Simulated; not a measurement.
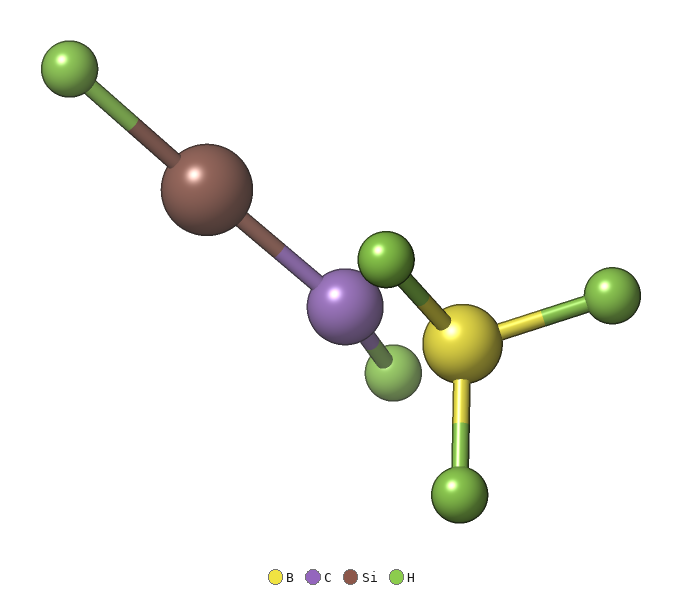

Starting geometry of the run.

The calculation was set up as follows.

```yaml
crystal:
  periodic: [false, false, false]
  atoms:
    - {symbol: B, position_ang: [0.610163, -0.417558, 0.623286]}
    - {symbol: C, position_ang: [-0.014602, 0.875617, -0.550511]}
    - {symbol: Si, position_ang: [-1.213688, 0.361001, -0.949249]}
    - {symbol: H, position_ang: [-2.435217, -0.282125, -1.281897]}
    - {symbol: H, position_ang: [0.564433, 1.763328, -0.753457]}
    - {symbol: H, position_ang: [0.755859, -0.008300, 1.688077]}
    - {symbol: H, position_ang: [1.601804, -0.883352, 0.273737]}
    - {symbol: H, position_ang: [-0.178348, -1.253427, 0.668822]}
basis:
  gaussian: {orbitals: def2-SVP}
hamiltonian: {xc: pbe, dispersion: d4}
relax: {f_tol: 0.03, max_steps: 250}
```

Command:

```sh
dft run in.yaml --threads 2 --pin off --events-out ev --progress --plain --max-ram 4352MiB
```

Output (its end):

```
798 factors; their error is unknown
mean field -9659.70251545 eV, -354.9875198612 hartree, gradient 6.4e-6 eV, S^2 0.000000; 1 other end points of the search recorded, 0 dependent functions left out
the calculation of the forces begins
reference -9659.70254955 eV, -354.9875211144 hartree; 15, 15 occupied and 56, 56 virtual orbitals, 798 factors
Total energy: -9659.84307329 eV, -354.9926852664 hartree
Atom 0 at     1.146858     0.083898     0.711340 Å, force     0.011040     0.020137    -0.004297 eV/Å
Atom 1 at     0.050861     0.734366    -0.124272 Å, force    -0.010626    -0.023386     0.013817 eV/Å
Atom 2 at    -1.181707    -0.342863    -0.711226 Å, force    -0.003937     0.006832     0.024283 eV/Å
Atom 3 at    -2.387964     0.052627    -1.516734 Å, force     0.007045    -0.001114    -0.008052 eV/Å
Atom 4 at     0.004373     1.816313    -0.335335 Å, force     0.005137    -0.002550    -0.009339 eV/Å
Atom 5 at     2.047152     0.742643     1.205828 Å, force    -0.000990    -0.009655     0.003046 eV/Å
Atom 6 at     1.136094    -1.124521     0.903731 Å, force    -0.002197     0.013283    -0.006961 eV/Å
Atom 7 at    -1.125265    -1.807278    -0.414525 Å, force    -0.005472    -0.003546    -0.012497 eV/Å
Dipole moment:    -0.463563    -0.062361    -0.286284 e Å
```

The run behind this (8 atoms in its input) needed 23 s on 2 threads of Arm Neoverse V1. The host was shared, so the time is rough. The program was a development build.
